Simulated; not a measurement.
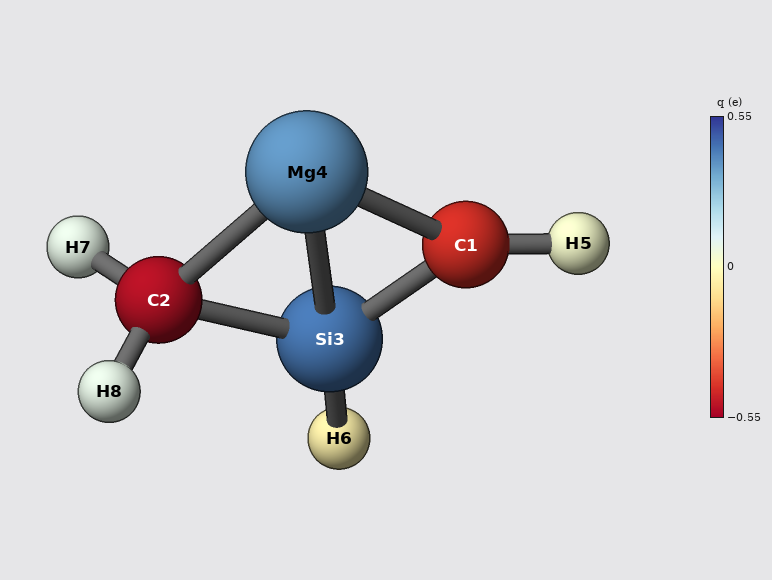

Atoms are coloured by their Mulliken charges. The computed structure is the end point of a PBE-D4/def2-SVP optimisation. No frequency run is at hand to confirm it as a minimum. Level of theory: RKS PBE-D4/def2-SVP.

Give the Mulliken charges atom by atom.

| atom | value (e) |
| --- | --- |
| C1 | −0.44 |
| C2 | −0.51 |
| Si3 | 0.43 |
| Mg4 | 0.37 |
| H5 | 0.03 |
| H6 | −0.04 |
| H7 | 0.08 |
| H8 | 0.08 |

Mulliken values depend strongly on the basis set and can even reverse the polarity of a bond.

Run time: the run behind this (8 atoms in its input) took 29 s (wall time) on 2 threads of Intel Xeon at 2.5 GHz. The host was shared, so the time is rough. The program was a development build.
